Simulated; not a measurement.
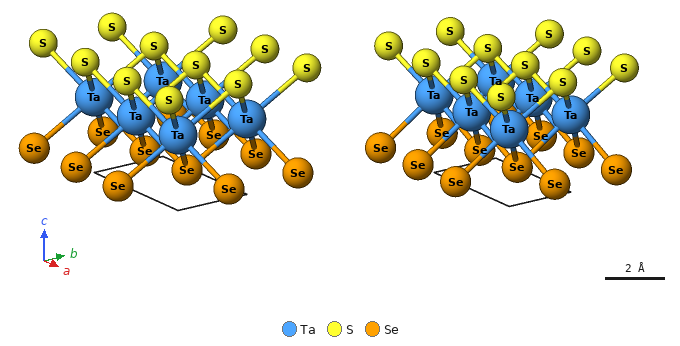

Two geometries of a slab of composition TaSeS (coarse preliminary run), drawn at one scale. One is the start of a relaxation, the other its converged end. The picture is a ball-and-stick view of the 2 × 1 repeat of the cell, outlined in the plane, without the vacuum, seen slightly off an axis.

Computed with DFT PBE+D3(BJ), scalar-relativistic, plane waves, PAW. Set-up: plane-wave cutoff 420 eV; k-point mesh 6 × 6 × 1; occupations gaussian; smearing width 0.1 eV; no spin polarisation; cell and atoms relaxed; force threshold 0.05 eV/Å; at most 80 steps.

### Which geometry has the lower energy?

The right one is the relaxed one. After 5 accepted moves (6 points after the start) the energy has fallen by 1.281 eV per cell of the calculation. The largest force component goes from 2.7 to 0.0074 eV/Å. At 1 point the geometry stayed and the basis and grid were re-selected for the new cell (energy shift of 1.0 meV per cell of the calculation at most each time). The largest moves relative to the cell and the layer's centre, 0.067 Å, are those of Ta and S atoms. By element the largest moves are S 0.067 Å, Ta 0.066 Å, Se 0.001 Å. In the plane the drawn cell goes a 7.646 → 6.841 Å (−10.5 %), b 3.823 → 3.421 Å (−10.5 %). Some distances before and after: S–Ta 2.739 → 2.473 Å, Se–Ta 2.739 → 2.597 Å. Bond angles that change, for instance: Ta–Se–Ta 88.5° → 82.4°, Se–Ta–Se 88.5° → 82.4°, S–Ta–Se 91.5° → 95.0°.

Limits of the set-up: the cell has an odd number of electrons but was run without spin polarisation.

Time and hardware: a run of the PBE+D3(BJ) cell relaxation behind this (3 atoms in its input) took 51 s (wall time) on one thread (processor not recorded). The program was a development build.
